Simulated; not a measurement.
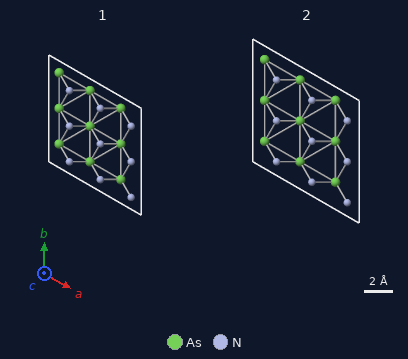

Two geometries of a slab of composition AsN (coarse preliminary run), drawn at one scale. One is the start of a relaxation, the other its converged end. A ball-and-stick model of the 3 × 3 repeat of the cell, outlined in the plane, without the vacuum, seen along the c axis.

Level of theory: DFT PBE, scalar-relativistic, plane waves, PAW. (plane-wave cutoff 420 eV; k-point mesh 9 × 9 × 1; occupations gaussian; smearing width 0.1 eV; no spin polarisation; cell and atoms relaxed; force threshold 0.05 eV/Å; at most 80 steps)

> Which of the two is the end point?

Structure 2 is the relaxed one. After 7 accepted moves (9 points after the start) the energy has fallen by 1.568 eV per cell of the calculation. The largest force component goes from 2.3 to 0.00042 eV/Å. The SCF was repeated twice at an unchanged geometry on a basis and grid sized afresh for the cell, which shifted the energy by 66.7 meV per cell of the calculation at most. The largest moves relative to the cell and the layer's centre, 0.016 Å, are those of As and N atoms. Largest moves by element: As 0.016 Å, N 0.016 Å. In the plane the drawn cell goes a 7.751 → 8.897 Å (+14.8 %), b 7.751 → 8.897 Å (+14.8 %). Among the contacts that change: As–As 2.584 → 2.966 Å, As–N 1.786 → 1.958 Å. Bond angles that change, for instance: As–N–As 92.7° → 98.4°. The program noted that it reset the height of the cell. The run took 9.6 s on 4 threads of Intel(R) Xeon(R) Platinum 8488C (Sapphire Rapids), with other jobs on the host, peak memory 0.49 GiB.
